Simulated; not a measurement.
# States layer by layer in 1T-ZrSSe monolayer

The density of states of 1T-ZrSSe monolayer, projected onto the atoms of each layer (PBE-D3(BJ), 12 × 12 k-points in the plane). Symbols along the top name the layers, the dashed line is the valence edge. The brightest or darkest 1 % of values share one colour.

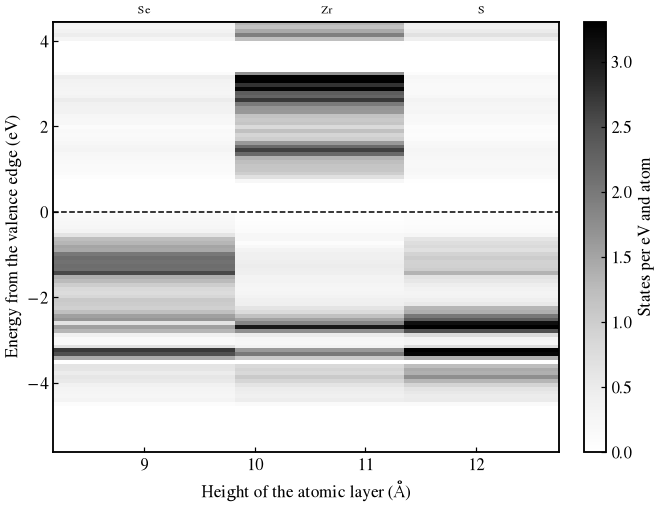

On this mesh of k-points the gap is 0.62 eV, and no layer has states in it. In the top 1 eV of the valence band the Se layer at 9.0 Å has the most states per atom (0.78 per eV), in the lowest 1 eV of the conduction band the Zr layer at 10.6 Å (1.28). Only some of the empty bands were computed, so the map stops below the last of them and may lack states near its top. Whether such a sheet can be made isn't tested here.

The run (SCF, bands and DOS, PBE-D3(BJ), ZrSeS, 3 atoms, k-mesh 12×12×1, cutoff 420 eV) took 7.3 s on 2 threads of AMD EPYC 7R13 (Zen 3), shared host.
